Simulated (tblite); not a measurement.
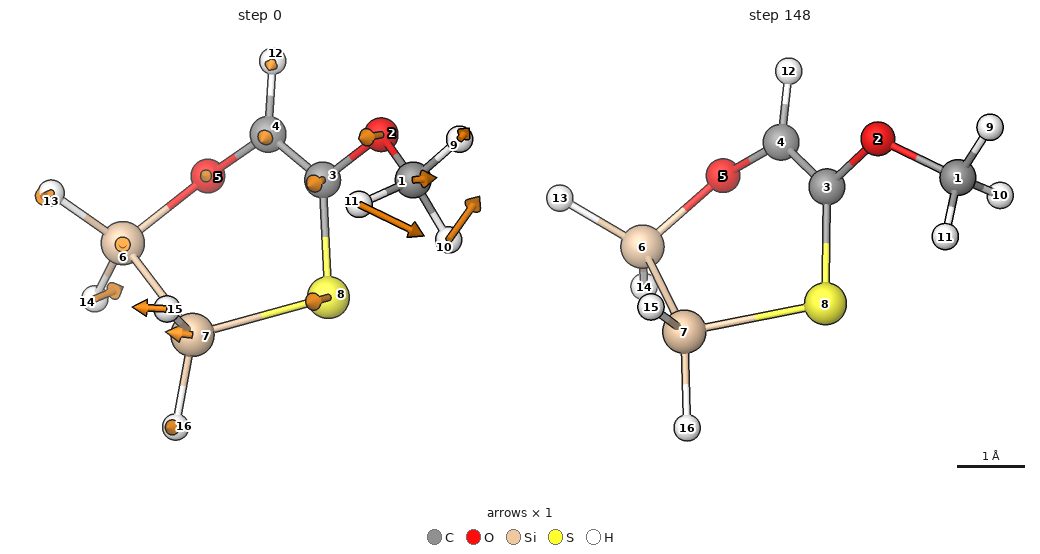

The structure of C3H8O2SSi2 before (left) and after (right) a relaxation, at one scale. The orange arrows give the displacements, at their true length.

A ball-and-stick model, seen at a tilt.

All numbers below come from tblite 0.8.0, GFN2-xTB geometry optimisation, gas phase. 

> What changed between the two?

The atom that moves furthest after the best rigid fit is H11 (1.13 Å). Largest moves by element: H 1.13 Å, S 0.72 Å, O 0.64 Å, C 0.53 Å, Si 0.44 Å. Near-neighbour distances that change, for instance: O5–Si6 1.759 → 1.630 Å, Si6–Si7 2.240 → 2.304 Å, C4–H12 1.112 → 1.083 Å, Si6–H14 1.484 → 1.458 Å. Bond angles that change, for instance: Si7–Si6–H14 105.6° → 118.4°, S8–Si7–H16 112.3° → 99.7°, Si6–Si7–H15 107.1° → 118.0°. Among other motions, torsion angles change about O2–C3 by about 60°. Over 148 geometry steps the energy falls by 68.1 kJ/mol. The run took 2.4 s on 1 thread of Arm Neoverse N1 (shared host).
